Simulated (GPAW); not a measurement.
# In K-edge XANES of InRh (Pm-3m), part 2 of 3

What does one-electron theory with a core hole give for the In K edge of InRh (Pm-3m)?

GPAW 26.7.0; X-ray absorption from dipole matrix elements to empty bands, plane-wave PAW LDA.

So far. Step 2 (Ground state of the crystal): The mesh shows no gap, so the system is treated as a metal and the core electron is put at the Fermi level (neutral cell). Step 3 (Spectrum without a core hole, In atom 1): Main maxima below 30 eV (height): 8.8 eV (1.27) and 29.2 eV (1.05). A K edge sees empty p states on the absorber.

### 5. Spectrum with XCH, In atom 1

The holes are 5.5 Å apart. In GPAW the data set carries the hole's charge, so charge=0 means a charged cell and charge=-1 a neutral one. The excited electron is kept in the cell, where it fills the lowest empty states and screens the hole. After the field has converged, empty bands are computed with the density fixed and the dipole matrix elements are summed.

File xas.py:

```python
import numpy as np
from ase import Atoms
from ase.parallel import parprint, paropen
from gpaw import GPAW, PW, FermiDirac, Mixer, MixerDif, setup_paths
from gpaw.test import gen
setup_paths.insert(0, '.')
gen('In', name='fch1s', xcname='LDA', corehole=(1, 0, 1), write_xml=True)
from gpaw.mpi import world
world.barrier()

atoms = Atoms('In4Rh4',
    cell=[[3.196, 3.196, 3.196],
     [-3.196, 3.196, -3.196],
     [-3.196, 3.196, 3.196]],
    scaled_positions=[[0.5, 0, 0],
     [0, 0.5, 0],
     [0.5, 0.5, 0.5],
     [0, 0, 0.5],
     [0, 0, 0],
     [0.5, 0.5, 0],
     [0, 0.5, 0.5],
     [0.5, 0, 0.5]],
    pbc=True)
atoms.calc = calc = GPAW(legacy_gpaw=True, mode=PW(430, force_complex_dtype=True), xc='LDA', setups={0: 'fch1s'},
    kpts={'size': (6, 6, 6), 'gamma': True}, occupations=FermiDirac(0.1),
    charge=-1, mixer=Mixer(0.1, 5, 50), maxiter=150,
    convergence={'density': 0.0001, 'eigenstates': 1e-6}, txt='scf.txt')
energy = atoms.get_potential_energy() + calc.get_reference_energy()
ef = calc.get_fermi_level()
out = dict(energy=energy, fermi=ef, forces=atoms.get_forces().tolist())
parprint(f'all-electron energy {energy:.4f} eV, Fermi level {ef:.4f} eV')
ev = np.array([[calc.get_eigenvalues(k, s) for k in range(len(calc.get_ibz_k_points()))] for s in range(calc.get_number_of_spins())])
out['homo'], out['lumo'], out['counts'] = ev[ev < ef].max(), ev[ev > ef].min(), sorted(set((ev < ef).sum((0, 2)).tolist()))
out['filled'] = (ev[:, 0] < ef).sum(1).tolist()

from ase.units import Ha
from gpaw.xas import dipole_matrix_elements
nb = int(calc.get_number_of_electrons() / 2) + 101
top, nb = nb, nb + 8 + nb // 12
nscf = calc.fixed_density(kpts={'size': (6, 6, 6), 'gamma': True}, nbands=nb,
    convergence={'bands': top, 'eigenstates': 5e-3}, maxiter=60, txt='nscf.txt')
cell = atoms.cell.array
ops = [cell.T @ U.T @ np.linalg.inv(cell.T) for U in nscf.wfs.kd.symmetry.op_scc]
E = np.arange(-6, 34, 0.1)
fwhm = np.interp(E, [4, 25], [7.91, 7.91])
Y, X, zero, highest = 0, 0, 1e9, 1e9
for spin in range(nscf.get_number_of_spins()):
    wfs = nscf.wfs
    mine = wfs.bd.get_slice()  # this rank's bands
    A = dipole_matrix_elements(wfs.setups[0])
    eps = np.zeros((wfs.kd.nibzkpts, nb))
    d = np.zeros((3, A.shape[1], wfs.kd.nibzkpts, nb), complex)
    for kpt in wfs.kpt_u:
        if kpt.s == spin and 0 in kpt.P_ani:
            eps[kpt.k, mine] = kpt.eps_n * Ha
            d[:, :, kpt.k, mine] = (kpt.weight * wfs.nspins / 2) ** 0.5 * np.inner(A, kpt.P_ani[0])
    world.sum(eps)
    world.sum(d)
    T = np.einsum('amkn,bmkn->abkn', d, d.conj()).real
    T = sum(np.einsum('ai,ijkn,bj->abkn', R, T, R) for R in ops) / len(ops)
    empty = eps > ef
    zero, highest = min(zero, eps[empty].min()), min(highest, eps[:, top - 1].min())
    lines = [(eps, T, empty)] if spin == 0 else lines + [(eps, T, empty)]
for eps, T, empty in lines:
    f = np.einsum('aakn->akn', T).reshape(3, -1)
    x = eps.ravel() - zero
    w = np.interp(x, E, fwhm) / 2.35482
    g = np.exp(-0.5 * ((E[:, None] - x) / w) ** 2) / (w * (2 * np.pi) ** 0.5)
    Y = Y + (f * empty.ravel()) @ g.T
    X = X + (f * ~empty.ravel()) @ g.T
out.update(E=E.round(2).tolist(), xas=Y.tolist(), xes=X.tolist(), zero=zero, valid=highest - zero, nk=len(eps), nb=nb)
for i in range(0, len(E), 10):
    parprint(f'{E[i]:7.2f}', *(f'{v:10.3e}' for v in Y[:, i]))
import json
with paropen('out.json', 'w') as f:
    json.dump(out, f)
```

Started as:

```
OMP_NUM_THREADS=1 mpirun -n 4 gpaw python xas.py
```

Numbers of over 12 decimals in the logs are rounded to 6 here.

Output:

```text
Input parameters:
  charge: -1
  convergence: {density: 0.0001,
                eigenstates: 1e-06}
  kpts: {gamma: True,
         size: (6, 6, 6)}
  maxiter: 150
  mixer: {backend: pulay,
          beta: 0.1,
          method: separate,
          nmaxold: 5,
          weight: 50}
  mode: {ecut: 430.0,
         force_complex_dtype: True,
         name: pw}
  occupations: {fixmagmom: False,
                name: fermi-dirac,
                width: 0.1}
  setups: {0: fch1s}

Initialize ...

[... PAW data sets ...]

Reference energy: -1131372.296157  # eV

Spin-paired calculation

[... convergence settings ...]
Symmetries present (total): 12
  [... symmetry matrices ...]

216 k-points: 6 x 6 x 6 Monkhorst-Pack grid + [1/12,1/12,1/12]
32 k-points in the irreducible part of the Brillouin zone
       k-points in crystal coordinates                weights
   0:     0.00000000    0.00000000    0.00000000          1/216
   1:     0.00000000    0.16666667    0.16666667          6/216
   2:     0.00000000    0.33333333   -0.33333333          2/216
   3:     0.00000000    0.33333333    0.16666667          6/216
   4:     0.00000000    0.33333333    0.33333333          6/216
   5:     0.00000000    0.50000000    0.33333333         12/216
   6:     0.00000000    0.50000000    0.50000000          3/216
   7:     0.16666667    0.00000000    0.16666667          6/216
   8:     0.16666667    0.16666667    0.16666667          6/216
   9:     0.16666667    0.16666667    0.33333333         12/216
          ...
  31:     0.50000000    0.50000000    0.50000000          1/216

Wave functions: Plane wave expansion
  Cutoff energy: 430.000 eV
  Number of coefficients (min, max): 2598, 2659
  Pulay-stress correction: 0.000000 eV/Ang^3 (de/decut=0.000000)
  Using FFTW library
  Wavefunction extrapolation:
    Improved wavefunction reuse through dual PAW basis

Occupation numbers: Fermi-Dirac:
  width: 0.1000  # eV

Eigensolver
   Davidson(niter=2)

Densities:
  Coarse grid: 27*27*27 grid
  Fine grid: 54*54*54 grid
  Total Charge: 0.000000

Density mixing:
  Method: separate
  Backend: pulay
  Linear mixing parameter: 0.1
  old densities: 5
  Width of damping distribution: 1.1
  Damping of long wavelength oscillations: 50

[... Hamiltonian set-up ...]
Number of atoms: 8
Number of atomic orbitals: 84
Number of bands in calculation: 72
Number of valence electrons: 113
Bands to converge: occupied

... initialized

Initializing position-dependent things.

Density initialized from atomic densities
Creating initial wave functions:
  72 bands from LCAO basis set

                 Rh
              In
            In      In

         Rh      Rh
               Rh
            In

Atomic positions and initial magnetic moments

Positions:
   0 In     1.598000    1.598000    1.598000    ( 0.0000,  0.0000,  0.0000)
   1 In    -1.598000    1.598000   -1.598000    ( 0.0000,  0.0000,  0.0000)
   2 In    -1.598000    4.794000    1.598000    ( 0.0000,  0.0000,  0.0000)
   3 In    -1.598000    1.598000    1.598000    ( 0.0000,  0.0000,  0.0000)
   4 Rh     0.000000    0.000000    0.000000    ( 0.0000,  0.0000,  0.0000)
   5 Rh     0.000000    3.196000    0.000000    ( 0.0000,  0.0000,  0.0000)
   6 Rh    -3.196000    3.196000    0.000000    ( 0.0000,  0.0000,  0.0000)
   7 Rh     0.000000    3.196000    3.196000    ( 0.0000,  0.0000,  0.0000)

Unit cell:
           periodic     x           y           z      points  spacing
  1. axis:    yes    3.196000    3.196000    3.196000    27     0.1674
  2. axis:    yes   -3.196000    3.196000   -3.196000    27     0.1674
  3. axis:    yes   -3.196000    3.196000    3.196000    27     0.1674

  Lengths:   5.535634   5.535634   5.535634
  Angles:   70.528779  70.528779 109.471221

Effective grid spacing dv^(1/3) = 0.1879

iter:   1   -62.605521
iter:   2   -61.887338   -1.46  -1.39
iter:   3   -60.658257   -1.34  -1.44
iter:   4   -60.623537   -3.12  -1.89
iter:   5   -60.502963   -3.12  -1.89
iter:   6   -60.595990   -1.79  -1.90
iter:   7   -60.330884   -2.29  -2.03
iter:   8   -60.330740   -4.00  -3.01
iter:   9   -60.329520c  -4.95  -3.24
iter:  10   -60.329025c  -5.42  -3.33
iter:  11   -60.329018c  -5.54  -3.34
iter:  12   -60.328700c  -5.84  -3.40
iter:  13   -60.328617c  -6.00c -3.56
iter:  14   -60.328599c  -6.25c -3.83
iter:  15   -60.328581c  -6.21c -3.93
iter:  16   -60.328586c  -7.34c -4.64c

Converged after 16 iterations.

Dipole moment: (0.000000, -0.000000, 0.000000) |e|*Ang

Energy contributions relative to reference atoms: (reference = -1131372.296157)

Kinetic:        +71.502013
Potential:      -66.396430
External:        +0.000000
XC:             -65.350497
Entropy (-ST):   -0.179622
Local:           +0.006139
SIC:             +0.000000
--------------------------
Free energy:    -60.418397
Extrapolated:   -60.328586

Showing only first 2 kpts
 Kpt  Band  Eigenvalues  Occupancy
  0    54      9.77974    2.00000
  0    55      9.77974    2.00000
  0    56     10.49849    1.99360
  0    57     10.49851    1.99360

  1    54      9.70578    2.00000
  1    55      9.74893    2.00000
  1    56     10.64343    1.97301
[...]
Fermi level: 11.07263

No gap
No difference between direct/indirect transitions

Forces in eV/Ang:
  0 In   -0.00000   -0.00000    0.00000
  1 In    0.00000    0.00000    0.00000
  2 In    0.00000    0.00000    0.00000
  3 In    0.00000    0.00000    0.00000
  4 Rh    0.00000    0.00000    0.00000
  5 Rh   -0.00000    0.00000    0.00000
  6 Rh    0.00000    0.00000    0.00000
  7 Rh   -0.00000    0.00000    0.00000
Scalar-relativistic atomic LDA calculation for In (Indium, Z=49)
Core hole in 1s state (1s occupation: 1.0)
750 radial gridpoints.
|------------------------------------------------|
|------------------------------------------------|
[... the atom generator's iteration count ...]

Energy contributions:
-------------------------
Kinetic:    +5011.498431
XC:          -139.186330
Potential:  -9717.082001
-------------------------
Total:      -4844.769900

state      eigenvalue         ekin         rmax
-----------------------------------------------
1s^1.0 : -1041.429737  1307.814509        0.019
2s^2.0 :  -158.894443   276.621694        0.107
2p^6.0 :  -144.457712   265.266805        0.085
3s^2.0 :   -30.906173    78.936934        0.310
3p^6.0 :   -25.920716    73.967952        0.302
3d^10.0:   -17.751812    67.653522        0.251
4s^2.0 :    -5.129466    21.303129        0.750
4p^6.0 :    -3.583045    18.210022        0.788
4d^10.0:    -1.255654    12.089910        0.885
5s^2.0 :    -0.660150     2.990870        1.992
5p^1.0 :    -0.387573     1.875673        2.413
-----------------------------------------------
(units: Bohr and Hartree)

Generating PAW setup
Kinetic energy of the core from tauc = 5003.343445099523
Cutoffs:
rc(s)=2.240
rc(p)=2.350
rc(d)=2.170
rc(vbar)=2.230
rc(comp)=2.150
rc(nct)=2.350

Kinetic energy of the core states: 4882.741918
Charge: 1.0
Core electrons: 35.0
Valence electrons: 13.0
Pseudo-core charge: 0.399899
Shape function alpha=2.163
Pseudo-electron charge 6.108974
state    eigenvalue         norm
--------------------------------
5s(2) :    -0.660150     1.151852
*s    :     0.339850
5p(1) :    -0.387573     1.028477
*p    :     0.612427
4d(10):    -1.255654     0.237689
*d    :    -0.255654
--------------------------------

Diagonalizing with gridspacing h=0.050

state   all-electron     PAW
-------------------------------
5s:      -0.660150    -0.661222
5p:      -0.387573    -0.389203
4d:      -1.255654    -1.256519
*f:                   -0.025681
-------------------------------
all-electron energy -1131432.6247 eV, Fermi level 11.0726 eV
[...]
31.00  1.724e-08  1.724e-08  1.724e-08
  32.00  1.682e-08  1.682e-08  1.682e-08
  33.00  1.649e-08  1.649e-08  1.649e-08
```

Elapsed: 70 s, on 4 MPI ranks of AMD EPYC 9R14 (Zen 4), shared host; peak memory 0.41 GiB.

The In K spectrum, In atom 1, excited-electron core hole (neutral cell) (energy from the lowest empty level; intensity scaled to a mean of 1 over the first 20 eV):

| E (eV) | intensity |
| --- | --- |
| -2.0 | 0.26 |
| -0.5 | 0.44 |
| 1.0 | 0.66 |
| 2.5 | 0.90 |
| 4.0 | 1.10 |
| 5.5 | 1.24 |
| 7.0 | 1.28 |
| 8.5 | 1.24 |
| 10.0 | 1.15 |
| 11.5 | 1.05 |
| 13.0 | 0.97 |
| 14.5 | 0.91 |
| 16.0 | 0.87 |
| 17.5 | 0.85 |
| 19.0 | 0.86 |
| 20.5 | 0.88 |
| 22.0 | 0.91 |
| 23.5 | 0.93 |
| 25.0 | 0.96 |
| 26.5 | 0.99 |
| 28.0 | 0.99 |
| 29.5 | 0.98 |
| 31.0 | 0.95 |

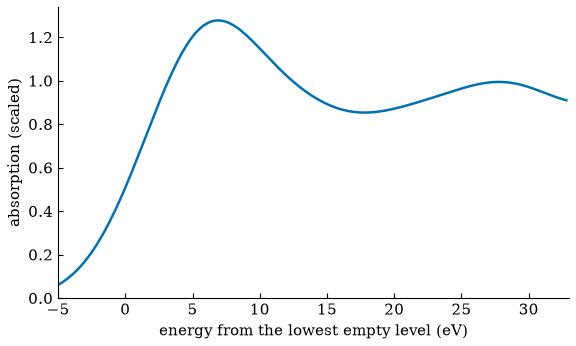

The In K edge, In atom 1, excited-electron core hole (neutral cell): main maxima at 7.0 and 27.8 eV.

Main maxima below 30 eV (height): 7.0 eV (1.28) and 27.8 eV (0.99). 

### 6. Spectrum with FCH, In atom 1

The holes are 5.5 Å apart. In GPAW the data set carries the hole's charge, so charge=0 means a charged cell and charge=-1 a neutral one. The excited electron is left out and a uniform background balances the charge. After the field has converged, empty bands are computed with the density fixed and the dipole matrix elements are summed.

Changed against the first core-hole run: core hole to FCH.

xas.py, as its differences from that of step 5:

```diff
@@ -25,3 +25,3 @@
     kpts={'size': (6, 6, 6), 'gamma': True}, occupations=FermiDirac(0.1),
-    charge=-1, mixer=Mixer(0.1, 5, 50), maxiter=150,
+    charge=0, mixer=Mixer(0.1, 5, 50), maxiter=150,
     convergence={'density': 0.0001, 'eigenstates': 1e-6}, txt='scf.txt')
```

Output:

```text
Input parameters:
  convergence: {density: 0.0001,
                eigenstates: 1e-06}
  kpts: {gamma: True,
         size: (6, 6, 6)}
  maxiter: 150
  mixer: {backend: pulay,
          beta: 0.1,
          method: separate,
          nmaxold: 5,
          weight: 50}
  mode: {ecut: 430.0,
         force_complex_dtype: True,
         name: pw}
  occupations: {fixmagmom: False,
                name: fermi-dirac,
[...]
*d    :    -0.255654
--------------------------------

Diagonalizing with gridspacing h=0.050

state   all-electron     PAW
-------------------------------
5s:      -0.660150    -0.661222
5p:      -0.387573    -0.389203
4d:      -1.255654    -1.256519
*f:                   -0.025681
-------------------------------
all-electron energy -1131443.5770 eV, Fermi level 10.7528 eV
[...]
32.00  1.704e-08  1.704e-08  1.704e-08
  33.00  1.665e-08  1.665e-08  1.665e-08
[key lines of the parts left out:]
Converged after 13 iterations.
Dipole moment: (0.000000, -0.000000, 0.000000) |e|*Ang
Free energy:    -71.340715
Fermi level: 10.75285
```

Run time: 60 s. Hardware: 4 MPI ranks; peak memory 0.41 GiB; 4 min of CPU time.

| E (eV) | first run | this run |
| --- | --- | --- |
| -2.0 | 0.26 | 0.25 |
| -1.0 | 0.37 | 0.36 |
| 0.0 | 0.51 | 0.49 |
| 1.0 | 0.66 | 0.64 |
| 2.0 | 0.82 | 0.79 |
| 3.0 | 0.97 | 0.94 |
| 4.0 | 1.10 | 1.08 |
| 5.0 | 1.20 | 1.18 |
| 6.0 | 1.26 | 1.25 |
| 7.0 | 1.28 | 1.28 |
| 8.0 | 1.26 | 1.27 |
| 9.0 | 1.21 | 1.23 |
| 10.0 | 1.15 | 1.17 |
| 11.0 | 1.08 | 1.11 |
| 12.0 | 1.02 | 1.04 |
| 13.0 | 0.97 | 0.99 |
| 14.0 | 0.93 | 0.94 |
| 15.0 | 0.89 | 0.90 |
| 16.0 | 0.87 | 0.87 |
| 17.0 | 0.86 | 0.86 |
| 18.0 | 0.85 | 0.85 |
| 19.0 | 0.86 | 0.85 |
| 20.0 | 0.87 | 0.86 |
| 21.0 | 0.89 | 0.88 |
| 22.0 | 0.91 | 0.90 |
| 23.0 | 0.92 | 0.92 |
| 24.0 | 0.94 | 0.94 |
| 25.0 | 0.96 | 0.96 |
| 26.0 | 0.98 | 0.98 |
| 27.0 | 0.99 | 0.99 |
| 28.0 | 0.99 | 1.00 |
| 29.0 | 0.99 | 0.99 |
| 30.0 | 0.97 | 0.98 |
| 31.0 | 0.95 | 0.96 |
| 32.0 | 0.93 | 0.93 |

Against the first run the r.m.s. difference is 2 %. The highest intensity below 24 eV goes from 7.0 eV (1.28) to 7.2 eV (1.28).

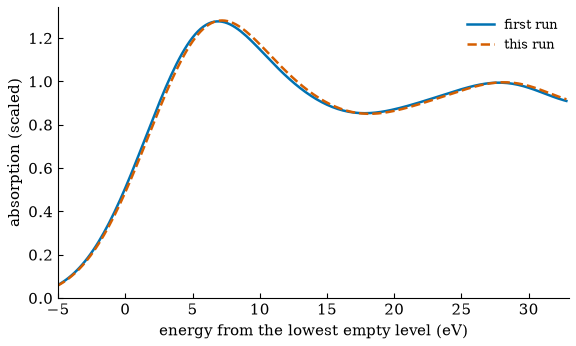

The effect of the change (core hole to FCH).

The photon energy of the zero moves by -0.18 eV.

### 7. Cell without a hole, the energy reference

The cell and mesh change for the next run, so it gets a reference energy of its own.

File scf.py:

```python
import numpy as np
from ase import Atoms
from ase.parallel import parprint, paropen
from gpaw import GPAW, PW, FermiDirac, Mixer, MixerDif, setup_paths
from gpaw.test import gen
setup_paths.insert(0, '.')
gen('In', name='nch1s', xcname='LDA', corehole=(1, 0, 0), write_xml=True)
from gpaw.mpi import world
world.barrier()

atoms = Atoms('InRh',
    cell=[[3.196, 0, 0],
     [0, 3.196, 0],
     [0, 0, 3.196]],
    scaled_positions=[[0.5, 0.5, 0.5],
     [0, 0, 0]],
    pbc=True)
atoms.calc = calc = GPAW(legacy_gpaw=True, mode=PW(430, force_complex_dtype=True), xc='LDA', setups={0: 'nch1s'},
    kpts={'size': (8, 8, 8), 'gamma': True}, occupations=FermiDirac(0.1),
    charge=0, mixer=Mixer(0.1, 5, 50), maxiter=150,
    convergence={'density': 0.0001, 'eigenstates': 1e-6}, txt='scf.txt')
energy = atoms.get_potential_energy() + calc.get_reference_energy()
ef = calc.get_fermi_level()
out = dict(energy=energy, fermi=ef, forces=atoms.get_forces().tolist())
parprint(f'all-electron energy {energy:.4f} eV, Fermi level {ef:.4f} eV')
ev = np.array([[calc.get_eigenvalues(k, s) for k in range(len(calc.get_ibz_k_points()))] for s in range(calc.get_number_of_spins())])
out['homo'], out['lumo'], out['counts'] = ev[ev < ef].max(), ev[ev > ef].min(), sorted(set((ev < ef).sum((0, 2)).tolist()))
out['filled'] = (ev[:, 0] < ef).sum(1).tolist()
import json
with paropen('out.json', 'w') as f:
    json.dump(out, f)
```

Started as:

```
OMP_NUM_THREADS=1 mpirun -n 4 gpaw python scf.py
```

Output:

```text
Input parameters:
  convergence: {density: 0.0001,
                eigenstates: 1e-06}
  kpts: {gamma: True,
         size: (8, 8, 8)}
  maxiter: 150
  mixer: {backend: pulay,
          beta: 0.1,
          method: separate,
          nmaxold: 5,
          weight: 50}
  mode: {ecut: 430.0,
         force_complex_dtype: True,
         name: pw}
  occupations: {fixmagmom: False,
                name: fermi-dirac,
[...]
*s    :     0.688594
5p(1) :    -0.099218     1.008179
*p    :     0.900782
4d(10):    -0.688051     0.308169
*d    :     0.311949
--------------------------------

Diagonalizing with gridspacing h=0.050

state   all-electron     PAW
-------------------------------
5s:      -0.311406    -0.312130
5p:      -0.099218    -0.099945
4d:      -0.688051    -0.689005
*f:                    0.063553
-------------------------------
all-electron energy -289856.4248 eV, Fermi level 10.7625 eV
[key lines of the parts left out:]
Converged after 13 iterations.
Dipole moment: (0.000000, -0.000000, -0.000000) |e|*Ang
Free energy:    -13.019848
Fermi level: 10.76249
```

Elapsed: 4.8 s, on 4 MPI ranks; peak memory 0.17 GiB; 18 s of CPU time.

(Part 2 of 3 ends here.)

[Banner, clock and machine lines of the logs are left out without a mark of their own.]

[Logs are printed without paths, hosts, clocks, repeated set-up lines and the standing remarks that a program may print on its own settings, such as how far it seeks lower states.]

[Hosts, paths, dates, database ids (printed as entryN), source tags and the programs' standing remarks are cut or masked in the printed files.]

[Lists of maxima count a maximum above −3 eV only where it reaches 4 % of the highest in the window and stands out from its surroundings by 2 % of it (1.5 % where it reaches 55 %); shoulders and weaker maxima are passed over, and of the rest the first, up to two pre-edge ones and the few strongest are named.]
